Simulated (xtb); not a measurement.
# A workflow on triplet CH8AlNSi, part 2 of 2

xtb 6.7.1. Earlier steps stand in the parts before.

### Step 3. Multiplicity 3: the harmonic vibrations at GFN2-xTB (symmetry threshold 0.01) (run 2)

input.inp

```
$symmetry
   desy=0.01
$thermo
   sthr=25
$end
```

struc.tmol

```
$coord
     -1.535194606385      3.505763214622      1.064992952055  n
     -1.721899547498      0.409182397765      0.061661763447  si
      1.541808647821     -0.259478294172     -1.226999172720  c
      3.304753046746     -3.832648039660     -0.013133596566  al
     -0.894653039182      4.855197742956     -0.115008731945  h
     -2.934933644156      4.207909853488      2.144669076099  h
     -3.519539318071     -0.093900491133     -2.004659267526  h
     -2.377728999049     -1.020584388127      2.325478071703  h
      1.728041157403     -0.364830525620     -3.268130154450  h
      3.042043320900      0.895276648803     -0.422183713503  h
      0.722952523498     -4.734973366907     -1.424929087013  h
      2.789878266830     -3.671057558743      2.942511445916  h
$end
```

Launch:

```console
$ xtb struc.tmol -u 2 -I input.inp --gfn 2 --hess --parallel 1 | tee run.log
```

Output, shortened:

```text
* xtb version 6.7.1
[...]
          :  # basis functions                  36          :
[...]
          :  # electrons                        24          :
[...]
          :  Hamiltonian                  GFN2-xTB          :
[...]
          :  net charge                          0          :
          :  unpaired electrons                  2          :
[...]
   *** convergence criteria satisfied after 16 iterations ***
[...]
         ::                     SUMMARY                     ::
         :::::::::::::::::::::::::::::::::::::::::::::::::::::
         :: total energy             -11.796059966416 Eh    ::
         :: gradient norm              0.000267756711 Eh/a0 ::
         :: HOMO-LUMO gap              2.336398018422 eV    ::
         ::.................................................::
         :: SCC energy               -11.926354574491 Eh    ::
         :: -> isotropic ES            0.043247104414 Eh    ::
         :: -> anisotropic ES          0.006763225270 Eh    ::
         :: -> anisotropic XC          0.002245118255 Eh    ::
         :: -> dispersion             -0.007271285109 Eh    ::
         :: repulsion energy           0.130294608075 Eh    ::
         :: add. restraining           0.000000000000 Eh    ::
         :: total charge               0.000000000130 e     ::
         :::::::::::::::::::::::::::::::::::::::::::::::::::::
[...]
        13        1.0000           -0.2615285              -7.1166 (HOMO)
        14                         -0.1756680              -4.7802 (LUMO)
[...]
molecular dipole:
                 x           y           z       tot (Debye)
 q only:       -0.417       0.995      -0.465
   full:       -0.236       1.125      -0.633       3.335
molecular quadrupole (traceless):
[...]
          | TOTAL ENERGY              -11.796059966632 Eh   |
          | TOTAL ENTHALPY            -11.710772319109 Eh   |
          | TOTAL FREE ENERGY         -11.753524216780 Eh   |
          | GRADIENT NORM               0.000266928413 Eh/α |
[...]
```

Standard error:

```text
normal termination of xtb
```

It also wrote vibspectrum:

```text
$vibrational spectrum
#  mode     symmetry     wave number   IR intensity    selection rules
#                         cm**(-1)      (km*mol⁻¹)        IR
     1                      -0.00         0.00000          -
     2                      -0.00         0.00000          -
     3                       0.00         0.00000          -
     4                       0.00         0.00000          -
     5                       0.00         0.00000          -
     6                       0.00         0.00000          -
     7        a             33.96         0.24650         YES
     8        a            104.57         1.30031         YES
     9        a            141.12         5.82350         YES
    10        a            168.99         3.52940         YES
    11        a            213.65        17.92619         YES
    12        a            292.77        19.13698         YES
    13        a            333.00         7.90632         YES
    14        a            400.27        38.77070         YES
    15        a            479.78       141.69505         YES
    16        a            498.78       148.03193         YES
    17        a            536.19        31.54651         YES
    18        a            566.74        11.99834         YES
    19        a            667.00       233.18737         YES
    20        a            705.73       148.88268         YES
    21        a            723.15        34.52656         YES
    22        a            778.09       106.85628         YES
    23        a            802.66       139.66330         YES
    24        a            825.73       153.23456         YES
    25        a            834.54        11.61849         YES
    26        a            896.44       204.51142         YES
    27        a           1324.18       187.12570         YES
    28        a           1359.72         4.60338         YES
    29        a           1522.53        48.28139         YES
    30        a           1529.44       249.22468         YES
    31        a           2156.28       296.81360         YES
    32        a           2285.73       176.52507         YES
    33        a           2949.13        40.23640         YES
    34        a           2990.56        12.87942         YES
    35        a           3474.31         2.72446         YES
    36        a           3509.86         0.77059         YES
$end
```

Run time: 0.26 s. Hardware: 1 thread of AMD EPYC 9R45 (Zen 5), shared host.

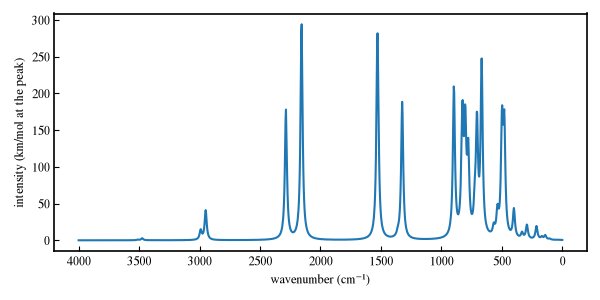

Harmonic infrared spectrum, unscaled, lines broadened by 10 cm⁻¹.

### Step 4. Summary of results

The summary covers parts 1 to 2.

| quantity | value |
| --- | --- |
| run 1, GFN2-xTB: total energy at the end | -11.79606 Eh |
| run 1, GFN2-xTB: dipole moment | 3.33 D |
| run 1, GFN2-xTB: HOMO energy (partly filled) | -7.12 eV |
| run 1, GFN2-xTB: LUMO energy | -4.78 eV |
| run 1, GFN2-xTB: dispersion energy | -19.09 kJ/mol |
| run 1, GFN2-xTB: mean polarisability (D4 model) | 80.7 bohr³ |
| multiplicity 3: total energy | -11.79606 Eh |
| multiplicity 3: dipole moment | 3.33 D |
| multiplicity 3: HOMO energy (partly filled) | -7.12 eV |
| multiplicity 3: LUMO energy | -4.78 eV |
| multiplicity 3: dispersion energy | -19.09 kJ/mol |
| multiplicity 3: mean polarisability (D4 model) | 80.7 bohr³ |
| multiplicity 3: lowest harmonic wavenumber | 34 cm⁻¹ |
| multiplicity 3: highest harmonic wavenumber | 3510 cm⁻¹ |
| multiplicity 3: zero-point energy | 198.0 kJ/mol |

The optimisation (run 1, GFN2-xTB) took 57 steps and changed the energy by -1.350 eV. Mulliken charges (run 1, GFN2-xTB) run from -0.40 on N1 to +0.48 on Si2. All 30 modes (multiplicity 3) are real, so the shape is a minimum at this level. Mulliken charges (multiplicity 3) run from -0.40 on N1 to +0.48 on Si2.
